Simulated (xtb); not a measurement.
# the pair CH3O···C2H3O− at GFN1-xTB

Aim: the vertical doublet–quartet gap of the pair CH3O···C2H3O− at GFN1-xTB, from 2 runs. 

The results are computed with xtb 6.7.1.

3 further runs of the same task are left out: 3 set aside as unsound or not needed.

## (1) The structure to begin with

The species is [C3H6O2]− (11 atoms), meant as a doublet with charge -1. The shape is that of a GFN2-xTB optimisation.

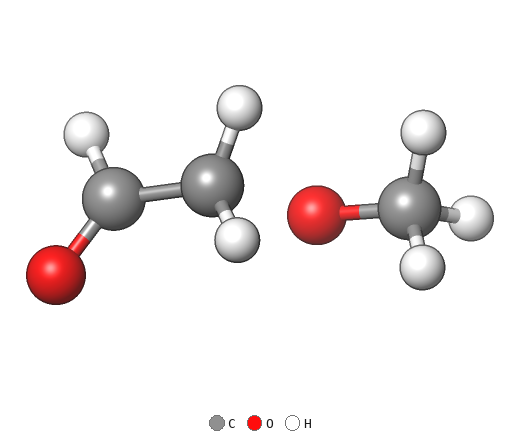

The structure, seen from a chosen angle (carbon grey, oxygen red, hydrogen white).

## (2) Energy and gradient at GFN1-xTB

Contents of input.xyz:

```xyz
11

C     -1.24496000     0.09739000     1.32729000
O     -0.75835000    -0.66568000     0.32541000
C      0.71414000     0.23873000    -0.49895000
C      1.19981000    -0.46275000    -1.61485000
O      0.94737000    -0.22931000    -2.82526000
H     -0.47543000     0.37516000     2.08563000
H     -1.70167000     1.05170000     0.97928000
H     -2.03687000    -0.45310000     1.87209000
H      0.19531000     1.16812000    -0.68791000
H      1.29928000     0.20574000     0.40985000
H      1.86137000    -1.32601000    -1.37258000
```

Started as:

```
$ xtb input.xyz --chrg -1 -u 1 --gfn 1 --json --grad | tee xtb.out
```

Log:

```text
* xtb version 6.7.1
   ID    Z sym.   atoms
    1    6 C      1, 3, 4
    2    8 O      2, 5
    3    1 H      6-11

           -------------------------------------------------
          |                Calculation Setup                |
           -------------------------------------------------

          program call               : xtb input.xyz --chrg -1 -u 1 --gfn 1 --json --grad
          coordinate file            : input.xyz
          omp threads                :                     1

molecular fragmentation (1/2 indicates fragments):
11222111222
# atoms in fragment 1/2:     5     6
 fragment masses (1/2) :       31.03       43.04
CMA distance (Bohr)    :   6.055
constraining FC (au)   :  0.0500

           -------------------------------------------------
          |                 G F N 1 - x T B                 |
           -------------------------------------------------

      * Hamiltonian:
        H0-scaling (s, p, d)           1.850000    2.250000    2.000000
        zeta-weighting                 0.000000
      * Dispersion:
        s8                             2.400000
        a1                             0.630000
        a2                             5.000000
        s9                             0.000000
      * Repulsion:
        kExp                           1.500000
        rExp                           1.000000
      * Coulomb:
        alpha                          2.000000
        third order                    atomic
        anisotropic                    false
      * Halogen bond correction:
        rad-scale                      1.300000
        damping                        0.440000

          ...................................................
          :                      SETUP                      :
          :.................................................:
          :  # basis functions                  32          :
          :  # atomic orbitals                  32          :
          :  # shells                           22          :
          :  # electrons                        31          :
          :  # halogen bonds                     0          :
          :  max. iterations                   250          :
          :  Hamiltonian                  GFN1-xTB          :
          :  restarted?                      false          :
          :  GBSA solvation                  false          :
          :  PC potential                    false          :
          :  electronic temp.          300.0000000     K    :
          :  accuracy                    1.0000000          :
          :  -> integral cutoff          0.2500000E+02      :
          :  -> integral neglect         0.1000000E-07      :
          :  -> SCF convergence          0.1000000E-05 Eh   :
          :  -> wf. convergence          0.2000000E-04 e    :
          :  Broyden damping             0.4000000          :
          :  net charge                         -1          :
          :  unpaired electrons                  1          :
          ...................................................

 iter      E             dE          RMSdq      gap      omega  full diag
   1    -19.1674365 -0.191674E+02  0.770E+00    4.06       0.0  T
   2    -19.2617483 -0.943118E-01  0.461E+00    3.50       1.0  T
   3    -19.2629451 -0.119681E-02  0.161E+00    3.66       1.0  T
   4    -19.2646063 -0.166119E-02  0.200E-01    3.57       1.0  T
   5    -19.2648388 -0.232496E-03  0.340E-02    3.59       1.0  T
   6    -19.2648478 -0.900448E-05  0.856E-03    3.59       3.5  T
   7    -19.2648481 -0.305997E-06  0.154E-03    3.59      19.6  T
   8    -19.2648482 -0.226543E-07  0.430E-04    3.59      70.2  T
   9    -19.2648482 -0.101096E-08  0.939E-05    3.59     321.0  T
  10    -19.2648482 -0.277858E-10  0.481E-05    3.59     627.3  T

   *** convergence criteria satisfied after 10 iterations ***

         #    Occupation            Energy/Eh            Energy/eV
      -------------------------------------------------------------
         1        2.0000           -0.5353056             -14.5664
       ...           ...                  ...                  ...
        10        2.0000           -0.3266096              -8.8875
        11        2.0000           -0.3175870              -8.6420
        12        2.0000           -0.3033749              -8.2553
        13        2.0000           -0.2573945              -7.0041
        14        2.0000           -0.2248557              -6.1186
        15        2.0000           -0.2139423              -5.8217
        16        1.0000           -0.1197413              -3.2583 (HOMO)
        17                          0.0120218               0.3271 (LUMO)
        18                          0.0373273               1.0157
        19                          0.0799213               2.1748
        20                          0.0869468               2.3659
        21                          0.0974544               2.6519
       ...                                ...                  ...
        32                          0.7951150              21.6362
      -------------------------------------------------------------
                  HL-Gap            0.1317631 Eh            3.5855 eV
             Fermi-level           -0.1103508 Eh           -3.0028 eV

 SCC (total)                   0 d,  0 h,  0 min,  0.004 sec
 SCC setup                      ...        0 min,  0.000 sec (  1.299%)
 Dispersion                     ...        0 min,  0.000 sec (  0.626%)
 classical contributions        ...        0 min,  0.000 sec (  0.259%)
 integral evaluation            ...        0 min,  0.001 sec ( 22.535%)
 iterations                     ...        0 min,  0.001 sec ( 30.590%)
 molecular gradient             ...        0 min,  0.002 sec ( 43.022%)
 printout                       ...        0 min,  0.000 sec (  1.489%)

         :::::::::::::::::::::::::::::::::::::::::::::::::::::
         ::                     SUMMARY                     ::
         :::::::::::::::::::::::::::::::::::::::::::::::::::::
         :: total energy             -19.107687434220 Eh    ::
         :: gradient norm              0.023479590028 Eh/a0 ::
         :: HOMO-LUMO gap              3.585456845915 eV    ::
         ::.................................................::
         :: SCC energy               -19.264848164873 Eh    ::
         :: -> electrostatic           0.228939844647 Eh    ::
         :: repulsion energy           0.160050618175 Eh    ::
         :: dispersion energy         -0.002889887521 Eh    ::
         :: halogen bond corr.         0.000000000000 Eh    ::
         :: add. restraining           0.000000000000 Eh    ::
         :: total charge              -1.000000000000 e     ::
         :::::::::::::::::::::::::::::::::::::::::::::::::::::

           -------------------------------------------------
          |                Property Printout                |
           -------------------------------------------------

    * Orbital Energies and Occupations

         #    Occupation            Energy/Eh            Energy/eV
      -------------------------------------------------------------
         1        2.0000           -0.5353056             -14.5664
       ...           ...                  ...                  ...
         4        2.0000           -0.4433027             -12.0629
         5        2.0000           -0.4054853             -11.0338
         6        2.0000           -0.3807045             -10.3595
         7        2.0000           -0.3730769             -10.1519
         8        2.0000           -0.3566842              -9.7059
         9        2.0000           -0.3473265              -9.4512
        10        2.0000           -0.3266096              -8.8875
        11        2.0000           -0.3175870              -8.6420
        12        2.0000           -0.3033749              -8.2553
        13        2.0000           -0.2573945              -7.0041
        14        2.0000           -0.2248557              -6.1186
        15        2.0000           -0.2139423              -5.8217
        16        1.0000           -0.1197413              -3.2583 (HOMO)
        17                          0.0120218               0.3271 (LUMO)
        18                          0.0373273               1.0157
        19                          0.0799213               2.1748
        20                          0.0869468               2.3659
        21                          0.0974544               2.6519
        22                          0.1124152               3.0590
        23                          0.1363726               3.7109
        24                          0.4027552              10.9595
        25                          0.4088443              11.1252
        26                          0.4300043              11.7010
        27                          0.4457274              12.1289
       ...                                ...                  ...
        32                          0.7951150              21.6362
      -------------------------------------------------------------
                  HL-Gap            0.1317631 Eh            3.5855 eV
             Fermi-level           -0.1103508 Eh           -3.0028 eV

  Mulliken/CM5 charges         n(s)   n(p)   n(d)
     1C     0.21512  0.10354   0.944  2.841  0.000
     2O    -0.62517 -0.70590   1.754  4.872  0.000
     3C    -0.00079 -0.09489   1.051  2.950  0.000
     4C     0.27268  0.25356   0.989  2.738  0.000
     5O    -0.65377 -0.70286   1.754  4.900  0.000
     6H    -0.05072  0.00565   1.051  0.000  0.000
     7H    -0.04705  0.00936   1.047  0.000  0.000
     8H    -0.03781  0.02020   1.038  0.000  0.000
     9H     0.00562  0.06755   0.994  0.000  0.000
    10H    -0.01343  0.04750   1.013  0.000  0.000
    11H    -0.06469 -0.00371   1.065  0.000  0.000

Wiberg/Mayer (AO) data.
largest (>0.10) Wiberg bond orders for each atom

 ---------------------------------------------------------------------------
     #   Z sym  total        # sym  WBO       # sym  WBO       # sym  WBO
 ---------------------------------------------------------------------------
     1   6 C    3.972 --     2 O    1.070     7 H    0.967     6 H    0.965
                             8 H    0.961
     2   8 O    1.774 --     1 C    1.070     3 C    0.450
     3   6 C    3.919 --     4 C    1.341    10 H    0.984     9 H    0.982
                             2 O    0.450     5 O    0.122
     4   6 C    3.899 --     5 O    1.522     3 C    1.341    11 H    0.947
     5   8 O    1.766 --     4 C    1.522     3 C    0.122
     6   1 H    1.022 --     1 C    0.965
     7   1 H    1.024 --     1 C    0.967
     8   1 H    1.027 --     1 C    0.961
     9   1 H    1.020 --     3 C    0.982
    10   1 H    1.027 --     3 C    0.984
    11   1 H    1.014 --     4 C    0.947
 ---------------------------------------------------------------------------

Topologies differ in total number of bonds
Writing topology from bond orders to xtbtopo.mol

 dipole moment from electron density (au)
     X       Y       Z
  -0.0535   1.1408   3.0924  total (Debye):    8.379

           -------------------------------------------------
          | TOTAL ENERGY              -19.107687434220 Eh   |
          | GRADIENT NORM               0.023479590028 Eh/α |
          | HOMO-LUMO GAP               3.585456845915 eV   |
           -------------------------------------------------

------------------------------------------------------------------------
------------------------------------------------------------------------
 total:
 * wall-time:     0 d,  0 h,  0 min,  0.008 sec
 *  cpu-time:     0 d,  0 h,  0 min,  0.008 sec
 * ratio c/w:     1.000 speedup
 SCF:
 * wall-time:     0 d,  0 h,  0 min,  0.004 sec
 *  cpu-time:     0 d,  0 h,  0 min,  0.004 sec
 * ratio c/w:     1.000 speedup
```

Standard error:

```text
normal termination of xtb
```

Wall time 0.021 s (1 thread of AMD EPYC 9R45 (Zen 5), shared host).

(Part 1 of 2 ends here.)
